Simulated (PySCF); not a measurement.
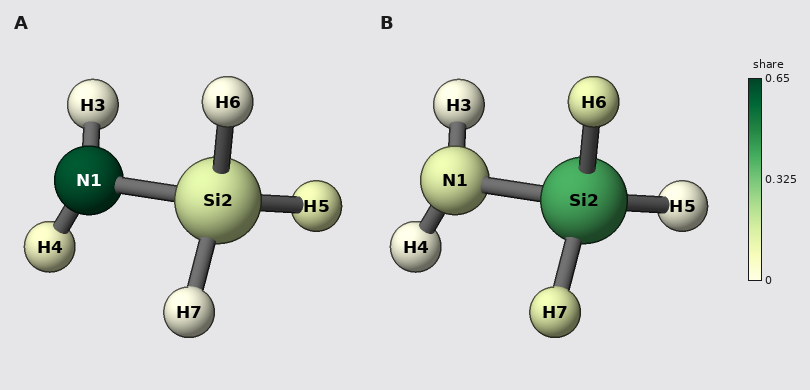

Each panel colours the atoms by their Löwdin share in one orbital (up to four of the largest shares; other atoms are shown as zero). Geometry: a frame of a GFN2-xTB molecular-dynamics simulation, not a minimum. Computed with PBE0/def2-SVPD (PySCF 2.14.0).

Question: The panels show the HOMO, LUMO, in some order. Which is which?

Answer: A: HOMO, −7.35 eV; N1 0.61, Si2 0.15, H5 0.10, H4 0.06
B: LUMO, 0.01 eV; Si2 0.40, N1 0.13, H7 0.11, H6 0.11

Time and hardware: the TDDFT PBE0/def2-SVPD run behind this (7 atoms in its input) took 4.9 s of wall time on one thread of AMD EPYC, with a peak memory of 0.36 GiB. The host was shared, so the time is rough.
